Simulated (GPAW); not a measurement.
## Atomisation calculation, with input and output: CHF$_{2}$NSi

System: CHF$_{2}$NSi, SMILES FC1=N[SiH]1F.
Method: RPBE/plane waves, scalar-relativistic datasets (GPAW 26.7.0).

The geometry comes from this level: GFN2-xTB.

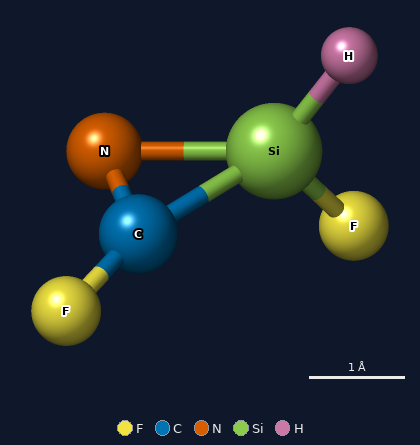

The input geometry (ball-and-stick view, seen at a tilt). Bond lengths as drawn: C–F 1.32 Å, C–N 1.29 Å, C–Si 1.82 Å, F–Si 1.60 Å, H–Si 1.43 Å and N–Si 1.79 Å.

Input (run.py)
```python
from ase import Atoms
from gpaw import GPAW, PW

# Set up the molecule
atoms = Atoms(['F', 'C', 'N', 'Si', 'F', 'H'],
    positions=[[  1.489840,  -1.628450,   0.785400],
               [  0.545390,  -0.816390,   0.363550],
               [ -0.662050,  -1.104770,  -0.002760],
               [ -0.383560,   0.656210,  -0.170600],
               [ -0.076470,   1.211730,  -1.640890],
               [ -0.913140,   1.681660,   0.665290]])
atoms.center(vacuum=4.5)

# DFT calculator
dft = GPAW(mode=PW(400), symmetry='off', maxiter=100, xc='RPBE', txt='-')
atoms.calc = dft

e = atoms.get_potential_energy()
e_mol = {'RPBE': e}

# Atoms
e_atom = {}
for symbol in sorted(set(atoms.symbols)):
    atom = Atoms(symbol, cell=atoms.cell, pbc=atoms.pbc)
    atom.center()
    atom.calc = GPAW(mode=PW(400),
                     hund=True,
                     xc='RPBE',
                     symmetry='off',
                     maxiter=150,
                     txt=f'{symbol}_atom.txt')
    e = atom.get_potential_energy()
    e_atom[symbol] = {'RPBE': e}

atomisation = {xc: sum(e_atom[x][xc] for x in atoms.symbols) - e_mol[xc] for xc in e_mol}
for xc, de in atomisation.items():
    print(f'{xc:32} {de:9.3f} eV')
```

Launched with:
```bash
python run.py > run.log
```

Output
```
__  _  _
 | _ |_)|_||  |
 |__||  | ||/\| - 26.7.0

units:  Angstrom and eV
cores:  1
OpenMP: False

Versions:
  Python: 3.12.14
  ASE:    3.29.0
  Numpy:  2.5.5
  Scipy:  1.18.1
  Libxc:  7.0.0

        _gpaw.cpython-312-x86_64-linux-gnu.so

Input parameters:
  mode=PW(ecut=400.0),
  maxiter=100,
  symmetry=Symmetry(point_group=False, time_reversal=False),
  xc=XC(name='RPBE')

Diagonalizing LCAO Hamiltonian
Converting LCAO to pw mode
         .---------------------------.
        /|                           |
       / |                           |
      /  |                           |
     /   |                           |
    /    |                           |
   /     |                           |
  /      |                           |
 *       |                           |
 |       |       H                   |
 |       |        Si                 |
 |       |      N  C F               |
 |       |         F                 |
 |       |                           |
 |       .---------------------------.
 |      /                           /
 |     /                           /
 |    /                           /
 |   /                           /
 |  /                           /
 | /                           /
 |/                           /
 *---------------------------*

Atoms  # Å, Bohr magnetons
|   | symbol |        x |        y |        z |    initial magnetic moments |
|---|--------|----------|----------|----------|-----------------------------|
| 0 |      F | 6.902980 | 4.500000 | 6.926290 | ( 0.0000,  0.0000,  0.0000) |
| 1 |      C | 5.958530 | 5.312060 | 6.504440 | ( 0.0000,  0.0000,  0.0000) |
| 2 |      N | 4.751090 | 5.023680 | 6.138130 | ( 0.0000,  0.0000,  0.0000) |
| 3 |     Si | 5.029580 | 6.784660 | 5.970290 | ( 0.0000,  0.0000,  0.0000) |
| 4 |      F | 5.336670 | 7.340180 | 4.500000 | ( 0.0000,  0.0000,  0.0000) |
| 5 |      H | 4.500000 | 7.810110 | 6.806180 | ( 0.0000,  0.0000,  0.0000) |

Unit cell  # Å
| periodic |         x |         y |         z |   lengths |    angles |
|----------|-----------|-----------|-----------|-----------|-----------|
|       no | 11.402980 |  0.000000 |  0.000000 | 11.402980 | 90.000000 |
|       no |  0.000000 | 12.310110 |  0.000000 | 12.310110 | 90.000000 |
|       no |  0.000000 |  0.000000 | 11.426290 | 11.426290 | 90.000000 |

Number of symmetries: 1
Symmetry operations  # r_c * U_cc + t_c -> r_c
|   | kind |            matrix            |
|---|------|------------------------------|
| 0 |  E   |  1, 0, 0,  0, 1, 0,  0, 0, 1 |

BZ-sampling:
  Number of BZ points: 1
  Number of IBZ points: 1

  Monkhorst-Pack size: [1, 1, 1]
  Monkhorst-Pack shift: [0, 0, 0]

K-points  # in reciprocal-cell coordinates
|   |                                coordinates |     weight |
|---|--------------------------------------------|------------|
| 0 | (  0.00000000,   0.00000000,   0.00000000) | 1.00000000 |

Plane wave coefficients: 14579
Cutoff: 400.0 eV

Spin-components: 1 (collinear spins)
Bands:           21
Projectors:      28
Spin-degeneracy: 2
Datatype:        float64

  Storage: CPU
  Wave functions: 4_898_544 bytes (4_898_544 per core)
  Projectors: 8_864_032 bytes (8_864_032 per core)

Parallelization:
  kpt:    1
  domain: 1
  band:   1

Density:
  Valence electrons: 28.0
  Components: 1
  Grid points: [54 60 54]
  Charge: 0.0  # |e|

Potential:
  Grid points: [54 60 54]

species:
  F:
    name:    Fluorine
    Z:       9.0
    valence: 7
    core:    2
    charge:  0.0  # [|e|]
    file:    F.RPBE.gz
    compensation charges:
      type: gauss
      rc: 0.20  # [Å]
      lmax: 2
    cutoffs:
      filter: 1.14  # [Å]
      core: 0.74  # [Å]
    projectors
    | kind |    occ | energy [eV] | rcut [Å] |
    |------|--------|-------------|----------|
    |   2s |  2.000 |     -29.979 |    0.635 |
    |   2p |  5.000 |     -11.057 |    0.635 |
    |    s |        |      -2.768 |    0.635 |
    |    p |        |      16.154 |    0.635 |
    |    d |        |       0.000 |    0.635 |

    Using partial waves for F as LCAO basis

  C:
    name:    Carbon
    Z:       6.0
    valence: 4
    core:    2
    charge:  0.0  # [|e|]
    file:    C.RPBE.gz
    compensation charges:
      type: gauss
      rc: 0.20  # [Å]
      lmax: 2
    cutoffs:
      filter: 1.14  # [Å]
      core: 1.14  # [Å]
    projectors
    | kind |    occ | energy [eV] | rcut [Å] |
    |------|--------|-------------|----------|
    |   2s |  2.000 |     -13.815 |    0.635 |
    |   2p |  2.000 |      -5.254 |    0.635 |
    |    s |        |      13.396 |    0.635 |
    |    p |        |      21.957 |    0.635 |
    |    d |        |       0.000 |    0.635 |

    Using partial waves for C as LCAO basis

  N:
    name:    Nitrogen
    Z:       7.0
    valence: 5
    core:    2
    charge:  0.0  # [|e|]
    file:    N.RPBE.gz
    compensation charges:
      type: gauss
      rc: 0.18  # [Å]
      lmax: 2
    cutoffs:
      filter: 1.11  # [Å]
      core: 0.96  # [Å]
    projectors
    | kind |    occ | energy [eV] | rcut [Å] |
    |------|--------|-------------|----------|
    |   2s |  2.000 |     -18.658 |    0.603 |
    |   2p |  3.000 |      -7.050 |    0.529 |
    |    s |        |       8.553 |    0.603 |
    |    p |        |      20.161 |    0.529 |
    |    d |        |       0.000 |    0.577 |

    Using partial waves for N as LCAO basis

  Si:
    name:    Silicon
    Z:       14.0
    valence: 4
    core:    10
    charge:  0.0  # [|e|]
    file:    Si.RPBE.gz
    compensation charges:
      type: gauss
      rc: 0.33  # [Å]
      lmax: 2
    cutoffs:
      filter: 1.86  # [Å]
      core: 2.06  # [Å]
    projectors
    | kind |    occ | energy [eV] | rcut [Å] |
    |------|--------|-------------|----------|
    |   3s |  2.000 |     -10.793 |    1.058 |
    |   3p |  2.000 |      -4.075 |    1.058 |
    |    s |        |      16.418 |    1.058 |
    |    p |        |      23.136 |    1.058 |
    |    d |        |       0.000 |    1.058 |

    Using partial waves for Si as LCAO basis

  H:
    name:    Hydrogen
    Z:       1.0
    valence: 1
    core:    0
    charge:  0.0  # [|e|]
    file:    H.RPBE.gz
    compensation charges:
      type: gauss
      rc: 0.15  # [Å]
      lmax: 2
    cutoffs:
      filter: 0.85  # [Å]
      core: 0.53  # [Å]
    projectors
    | kind |    occ | energy [eV] | rcut [Å] |
    |------|--------|-------------|----------|
    |   1s |  1.000 |      -6.572 |    0.476 |
    |    s |        |      20.639 |    0.476 |
    |    p |        |       0.000 |    0.476 |

    Using partial waves for H as LCAO basis

Reference energy: -15848.205556  # eV

eigensolver:
  PPCG
  Converge bands: occupied
  niter=2

density mixing:
  MSR1-Mixer
  Pratt-step length: 0.05
  Maximum mixing coefficient: 0.75
  Old densities: 10
  SVD Regularization: 0.005
  Good broyden scale: 1.0
  Trust region scale: 1.0
  Backstep threshold: 4.0
  History deletion threshold: 6.0
  Fourier metric: weight=20.0, sigma=0.015

occupation numbers:
  # Zero width

poisson solver:
  ecut: 3200.0  # eV

xc functional:
  name: RPBE with 2 nearest neighbor stencil

Initialization done in: 4.308 s

convergence criteria:
- Maximum [total energy] change in last 3 cyles: 0.0005 eV / valence electron
- Maximum integral of absolute [dens]ity change: 0.0001 electrons / valence electron
- Maximum integral of absolute [eigenst]ate change: 4e-08 eV^2 / valence electron
maximum number of iterations: 100

SCF iterations
|iter     |     time |      energy | eigst |  dens |
|---------|----------|-------------|-------|-------|
|iter:   1| 00:00:05 |  -30.507159 | +0.18 |       |
|iter:   2| 00:00:07 |  -30.059819 | -1.65 | -0.83 |
|iter:   3| 00:00:09 |  -28.319702 | -0.96 | -0.87 |
|iter:   4| 00:00:11 |  -28.300390 | -1.86 | -1.44 |
|iter:   5| 00:00:14 |  -28.292659 | -2.46 | -1.84 |
|iter:   6| 00:00:16 |  -28.290982c| -3.24 | -2.12 |
|iter:   7| 00:00:18 |  -28.291298c| -4.55 | -2.69 |
|iter:   8| 00:00:20 |  -28.291331c| -5.51 | -3.17 |
|iter:   9| 00:00:22 |  -28.291335c| -6.46 | -3.60 |
|iter:  10| 00:00:24 |  -28.291335c| -7.19 | -4.15c|
|iter:  11| 00:00:26 |  -28.291335c| -7.57c| -4.74c|

Converged in 11 steps
SCF loop duration: 21.737 s (1.976 s/step)
Energy contributions relative to reference atoms: (reference = -15848.205556)

Energy contributions:
  Kinetic:          14.266624
  Coulomb:         -12.075814
  Zero:              0.379404
  External:          0.000000
  Xc:              -30.861549
  Entropy:           0.000000
  Spinorbit:         0.000000
  ----------------------------
  Free energy:     -28.291335
  Extrapolated:    -28.291335

dipole moment: (-0.097723, 0.470543, 0.160581)  # |e|*Ang

Fermi level: -3.737
Eigenvalues  # (at kpt = [0.000, 0.000, 0.000])
| band index |      eig [eV] | occ [0-2] |
|------------|---------------|-----------|
|          0 |       -31.791 |     2.000 |
|        ... |               |           |
|          6 |       -11.931 |     2.000 |
|          7 |       -11.236 |     2.000 |
|          8 |       -11.100 |     2.000 |
|          9 |       -10.511 |     2.000 |
|         10 |       -10.292 |     2.000 |
|         11 |        -8.732 |     2.000 |
|         12 |        -8.163 |     2.000 |
|         13 |        -5.798 |     2.000 |
|         14 |        -1.675 |     0.000 |
|         15 |        -1.229 |     0.000 |
|         16 |        -0.743 |     0.000 |
|         17 |        -0.246 |     0.000 |
|         18 |         0.159 |     0.000 |
|         19 |         0.705 |     0.000 |
|         20 |         0.750 |     0.000 |

Gap: 4.123 eV
Transition (v -> c):
  (s=0, k=0, n=13, [0.00, 0.00, 0.00]) -> (s=0, k=0, n=14, [0.00, 0.00, 0.00])
No difference between direct/indirect transitions
vacuum-level: 0.354  # V
RPBE                                24.305 eV
```

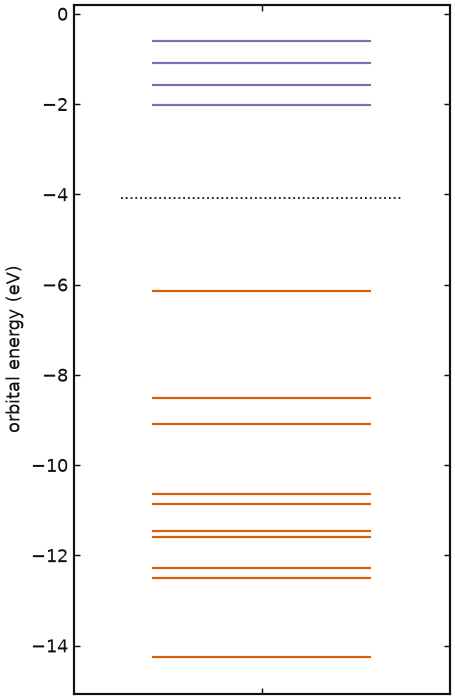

Orbital energies near the frontier; the dotted line parts filled from empty levels, and levels within 0.02 eV of each other stand side by side. Highest filled −6.15 eV, lowest empty −2.03 eV, 4.12 eV apart.

Results in brief

- outcome: converged
- energy relative to the program's reference atoms: −28.2913 eV
- atomisation energy: 24.305 eV
- HOMO: −6.15 eV
- LUMO: −2.03 eV
- dipole moment: 2.43 D
- hardware: 1 thread of AMD EPYC 7571, 12 GiB of memory available, shared host
- wall time: 2 min
- peak memory: 1.4 GiB
